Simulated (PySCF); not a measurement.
C₂H₂N₂, SMILES `C1=NN=C1`.

Method: TPSSh/def2-SVP; geometry: GFN2-xTB; program: PySCF. This is a single-reference result, which may miss multireference character in this system. No frequency check shows the geometry to be a minimum.

Input script:

```python
import numpy as np
from pyscf import gto, scf, dft, lo
from pyscf.data.elements import chemcore

def solve(mol, dm0=None, hcore=None):
    mf = (dft.UKS if mol.spin else dft.RKS)(mol, xc='tpssh')
    mf.grids.level = 3
    mf = mf.density_fit(auxbasis='def2-universal-jkfit')
    mf.conv_tol, mf.max_cycle = 1e-8, 80
    if hcore is not None:
        mf.get_hcore = lambda *args: hcore
    mf.kernel(dm0)
    if not mf.converged:
        mf = mf.newton().run(mf.mo_coeff, mf.mo_occ, max_cycle=30)
    assert mf.converged, 'SCF not converged'
    return mf

mol = gto.M(atom='''
C      0.75141     0.58826     0.00000
N      0.77774    -0.68840     0.00000
N     -0.77774    -0.68840     0.00000
C     -0.75141     0.58826     0.00000
H      1.56746     1.28925     0.00000
H     -1.56746     1.28925     0.00000
''', basis='def2-svp', charge=0, spin=0, verbose=4)
mf = solve(mol)
occ_all = mf.mo_coeff[:, mf.mo_occ > 0]
occ = occ_all[:, chemcore(mol):]
pm = lo.PM(mol, occ, pop_method='meta_lowdin')
loc = pm.kernel()
for _ in range(5):
    new, stable = pm.stability_jacobi(return_status=True)
    if stable:
        break
    loc = pm.kernel(new)
fock, s = mf.get_fock(), mf.get_ovlp()
ortho = lo.orth_ao(mol, 'meta_lowdin')
labels = mol.ao_labels(fmt=None)
vir = loc[:, :0]
both = np.hstack([loc, vir])
p = (ortho.T @ s @ both) ** 2
pop = np.array([p[[l[0] == a for l in labels]].sum(0) for a in range(mol.natm)])
spd = np.array([[p[[l[0] == a and l[2][-1] == k for l in labels]].sum(0) for k in 'spd'] for a in range(mol.natm)])
eps = np.einsum('pi,pq,qi->i', both, fock, both)
for i in np.argsort(eps):
    top = np.argsort(-pop[:, i])[:3]
    print('%3d %s %9.4f Eh ' % (i + 1, 'occ' if i < loc.shape[1] else 'vir', eps[i]), '  '.join('%s%d %.3f' % (mol.atom_symbol(a), a + 1, pop[a, i]) for a in top))
np.savez('result.npz', c=both, nocc=loc.shape[1], pop=pop, spd=spd, eps=eps, e=mf.e_tot)
```

Command:

```sh
OMP_NUM_THREADS=1 python input.py
```

The run took 5 s on 1 thread of Intel(R) Xeon(R) Platinum 8488C (Sapphire Rapids), on a shared host, peak memory 0.35 GiB.

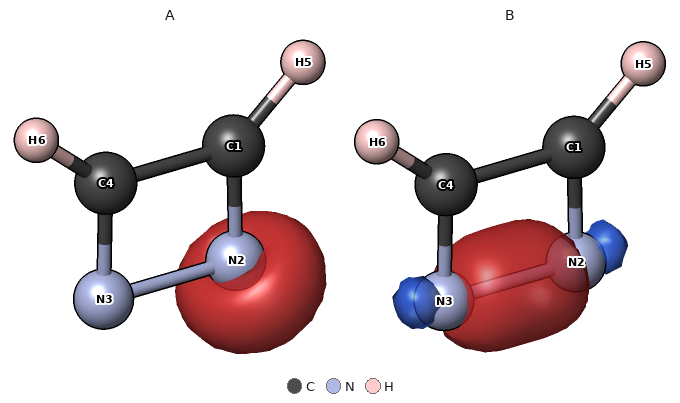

Pipek–Mezey orbitals, occupied; each surface holds about 70 % of the orbital's density. Energies are diagonal elements of the Fock matrix.

Question: Name the orbitals, with their atomic make-up and energies.

Answer: By panel:
- A: lone pair on N2 (sp0.9-type) (N2 99 %; −10.9 eV)
- B: σ bond N3–N2 (N3 49 %, N2 49 %; −14.5 eV)
